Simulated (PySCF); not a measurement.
## Run report: C₄H₅N₃Si, excited-state calculation

System: C₄H₅N₃Si, SMILES N#Cc1cn([SiH3])cn1.
Method: TDDFT OLYP/def2-SVPD, vertical, gas phase, core orbitals frozen in the response (PySCF 2.14.0).

The geometry comes from this level: GFN2-xTB. It belongs to a series of runs on one base structure; here: OLYP/def2-SVPD; 12 states.

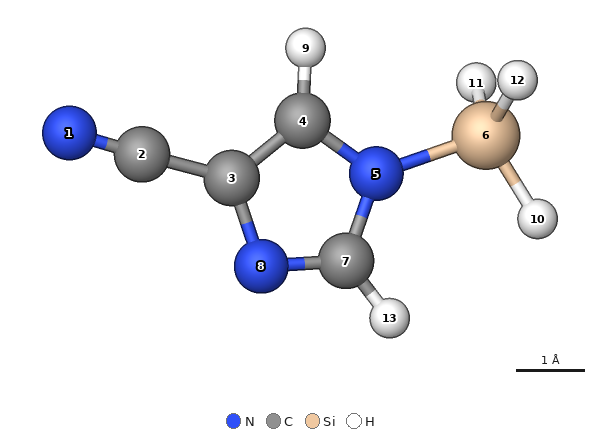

The input geometry (ball-and-stick view, seen at a tilt; atoms are numbered from 1 in the order of the input). Bond lengths as drawn: C–C 1.37 to 1.40 Å, C–H 1.07 Å, C–N 1.15 to 1.37 Å, H–Si 1.46 Å and N–Si 1.76 Å.

### Input
```
{"job": {"kind": "uv", "xc": "OLYP", "basis": "def2-SVPD", "nstates": 12, "ntriplets": 2, "tda": false}, "charge": 0, "multiplicity": 1}
N      4.139272     0.378747     0.292626
C      3.033768     0.102582     0.165851
C      1.669554    -0.199426     0.020369
C      0.601059     0.643142     0.204776
N     -0.527841    -0.081577    -0.047804
Si    -2.187088     0.501752     0.037270
C     -0.078710    -1.331329    -0.373986
N      1.207282    -1.440453    -0.345034
H      0.564246     1.674517     0.489433
H     -2.984342    -0.665519    -0.317217
H     -2.398625     0.953462     1.410114
H     -2.294600     1.592579    -0.928147
H     -0.748363    -2.127991    -0.625979
```

The first line tells a small driver script what to run in PySCF; the rest is the geometry in Å.

Machine: 1 CPU thread, shared host.

Run as:
```bash
OMP_NUM_THREADS=1 python <driver script> task.json out
```

### Output
```
coarse grid: 12256 points
cycle   1  E = -608.6282837445  dE =  1.205e+00  |g| = 4.983e-01  |ddm| = 6.630e+00
cycle   2  E = -608.3010376811  dE =  3.272e-01  |g| = 1.240e+00  |ddm| = 5.056e+00
cycle   3  E = -608.6810275207  dE = -3.800e-01  |g| = 2.423e-01  |ddm| = 3.660e+00
cycle   4  E = -608.6930212338  dE = -1.199e-02  |g| = 1.043e-01  |ddm| = 6.259e-01
cycle   5  E = -608.6950888451  dE = -2.068e-03  |g| = 4.941e-02  |ddm| = 3.049e-01
cycle   6  E = -608.6955620270  dE = -4.732e-04  |g| = 1.810e-02  |ddm| = 1.022e-01
cycle   7  E = -608.6956348071  dE = -7.278e-05  |g| = 5.524e-03  |ddm| = 3.735e-02
cycle   8  E = -608.6956429014  dE = -8.094e-06  |g| = 1.338e-03  |ddm| = 1.025e-02
final grid: 116600 points
cycle   9  E = -608.7614306013  dE = -4.264e-05  |g| = 6.021e-03  |ddm| = 2.053e-01
cycle  10  E = -608.7614146136  dE =  1.599e-05  |g| = 9.726e-03  |ddm| = 4.168e-02
cycle  11  E = -608.7614387699  dE = -2.416e-05  |g| = 2.777e-03  |ddm| = 2.915e-02
cycle  12  E = -608.7614404176  dE = -1.648e-06  |g| = 8.993e-04  |ddm| = 5.063e-03
cycle  13  E = -608.7614405660  dE = -1.484e-07  |g| = 3.629e-04  |ddm| = 1.537e-03
cycle  14  E = -608.7614405983  dE = -3.234e-08  |g| = 7.465e-05  |ddm| = 6.963e-04
cycle  15  E = -608.7614405994  dE = -1.081e-09  |g| = 4.207e-05  |ddm| = 2.414e-04
cycle  16  E = -608.7614405999  dE = -4.270e-10  |g| = 1.086e-05  |ddm| = 6.981e-05
```

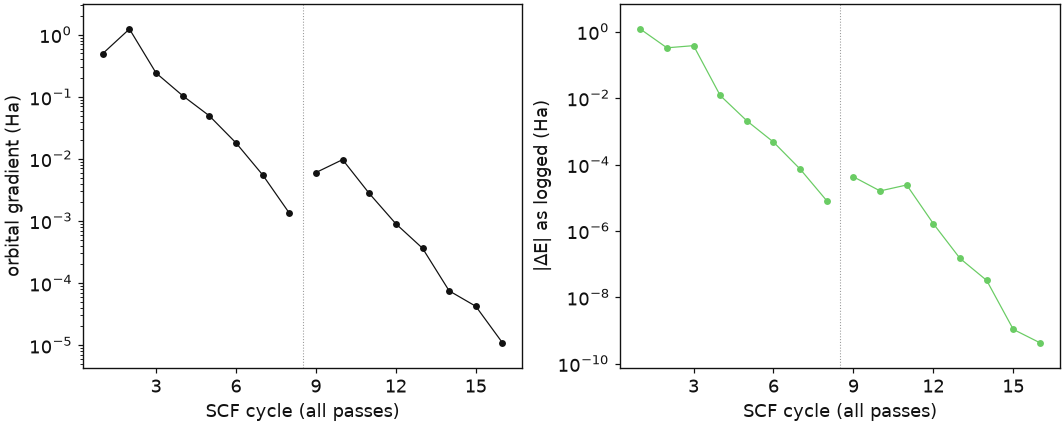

Convergence of the self-consistent field: orbital gradient and size of the energy change against the SCF cycle. The dotted line marks the change from a coarse to the final integration grid. The first 8 cycles use a coarse grid, the final grid takes over at cycle 9, and the field converges after 16 cycles in all.

```
converged SCF energy = -608.7614405999

Static polarisability (au): isotropic 90.822, principal 58.072 82.190 132.203

Singlet excitations
state   eV       nm        f      main configurations
  1   4.9929    248.3   0.00000   H->L+1 1.00
  2   5.2321    237.0   0.00009   H-1->L 1.00
  3   5.5422    223.7   0.10582   H->L 0.69, H-1->L+1 0.21
  4   5.5781    222.3   0.00036   H->L+3 1.00
  5   5.6950    217.7   0.12863   H-1->L+1 0.77, H->L 0.17
  6   5.8383    212.4   0.01714   H->L+2 0.60, H-2->L 0.36
  7   5.8766    211.0   0.00018   H->L+4 0.99
  8   6.2068    199.8   0.00814   H-1->L+3 0.99
  9   6.2083    199.7   0.00001   H-2->L+1 0.99
 10   6.3139    196.4   0.00022   H->L+5 0.97
 11   6.4118    193.4   0.00372   H-1->L+2 0.97
 12   6.5021    190.7   0.00001   H-3->L 0.95

Triplet excitations (Tamm-Dancoff, eV): 3.9914 4.9712
```

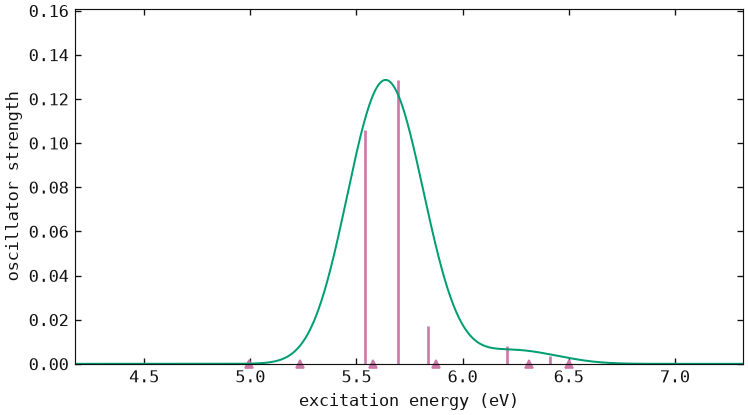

Computed excitations as sticks (degenerate states added up, dark ones marked on the axis), with a Gaussian envelope of 0.35 eV full width at half maximum, scaled to the tallest. Of the 12 states the lowest lies at 4.99 eV (f = 0.000); the strongest line is at 5.70 eV, or 218 nm (f = 0.129).

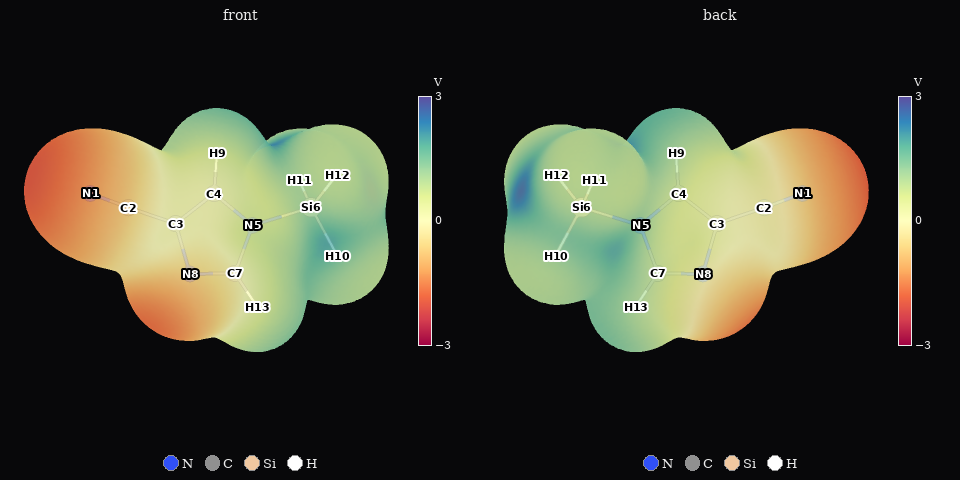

The electrostatic potential painted on the density surface at 0.002 e/bohr³, seen at a tilt and from behind; red is negative and blue positive.

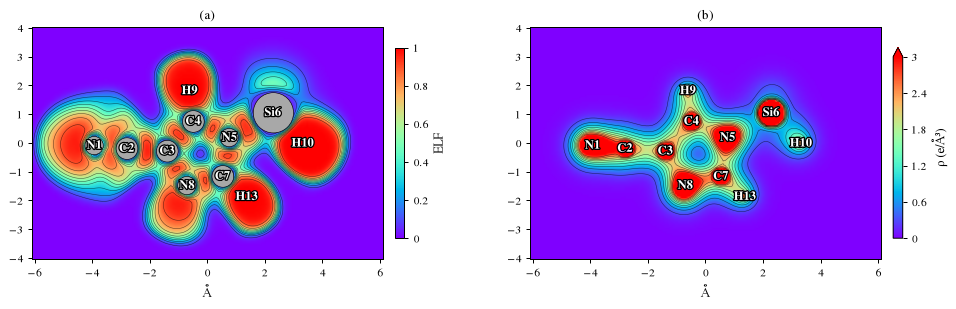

(a) ELF; (b) electron density on the plane of atoms N5, C4 and H9. Grey discs, where drawn, cover atomic cores. The section cuts through N, C, Si and H sites. C–N (1.15 Å): ρ is about 3.5 e/Å³ halfway; the ELF peaks at about 0.85 between the atoms (a multiple bond by its length, whose ELF region spreads away from the axis). C–C (1.37 Å): ρ at the midpoint is about 2.1 e/Å³; the ELF peaks at about 0.95 between the atoms, which marks localised, shared-pair bonding.

### Summary

```json
{"quantity": "outcome", "value": "converged"}
{"quantity": "total energy", "value": "−608.761441 hartree"}
{"quantity": "HOMO", "value": "−6.24 eV"}
{"quantity": "LUMO", "value": "−1.66 eV"}
{"quantity": "dipole moment", "value": "7.53 D"}
{"quantity": "mean polarisability", "value": "90.82 a.u."}
{"quantity": "lowest singlet excitation", "value": "4.99 eV"}
{"quantity": "wall time", "value": "47 s"}
{"quantity": "peak memory", "value": "0.72 GiB"}
```

Settings noted for this run: OLYP/def2-SVPD; 12 states.

Hardware used: one thread of Intel Xeon Platinum 8488C. The machine was shared with other jobs.
